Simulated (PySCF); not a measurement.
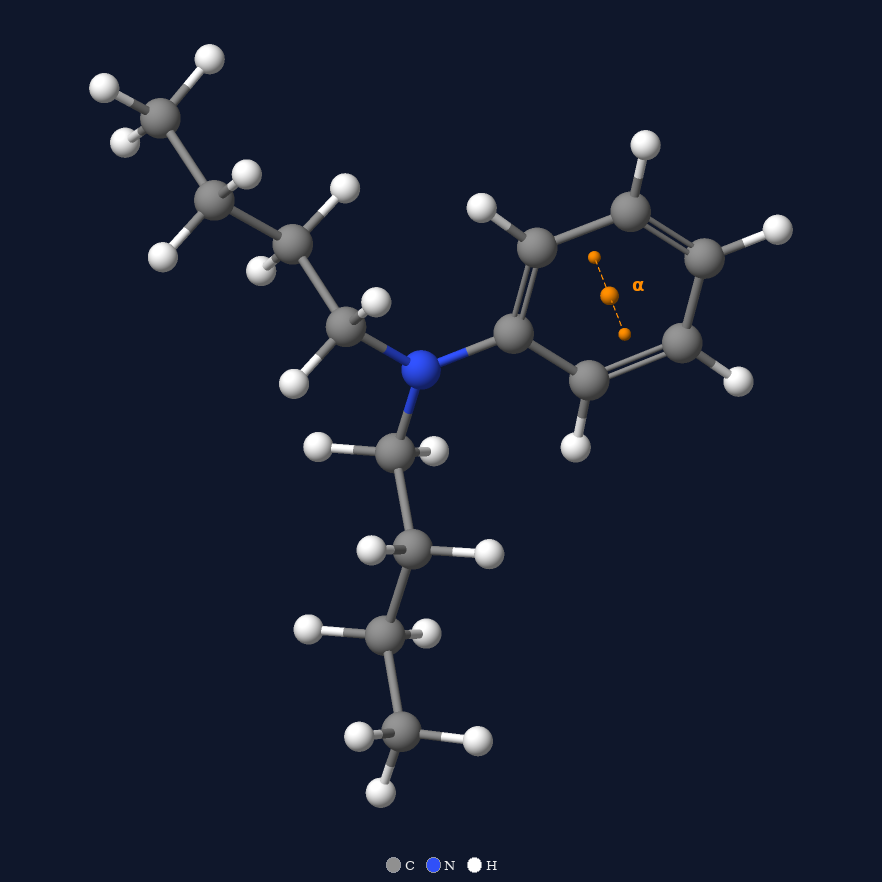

The small points mark where nucleus-independent chemical shifts (NICS) were computed: at the centre of each lettered ring and 1 Å above and below it. The computed structure is the end point of a PBE0-D3(BJ)/def2-SVP optimisation. No frequency run is at hand to confirm it as a minimum. Level of theory: GIAO PBE0/pcSseg-1 NMR shielding, non-relativistic, IEF-PCM chloroform (PySCF 2.14.0).

Give NICS(0), NICS(1) and the out-of-plane component NICS(1)zz for each ring (means of the two sides).

| ring | members | NICS(0) | NICS(1) | NICS(1)zz |
| --- | --- | --- | --- | --- |
| α | C6 | −8.0 | −10.2 | −24.1 |

Values in ppm.

**What do the values say about the ring currents?**

Ring α: diatropic, as in an aromatic ring. NICS is one index among several.

Timing: the PBE0/pcSseg-1 NMR shielding run behind this (38 atoms in its input) needed 73 s (wall time) on 2 threads of Intel Xeon Platinum 8259CL, with a peak memory of 1.4 GiB. The host was shared with other jobs.
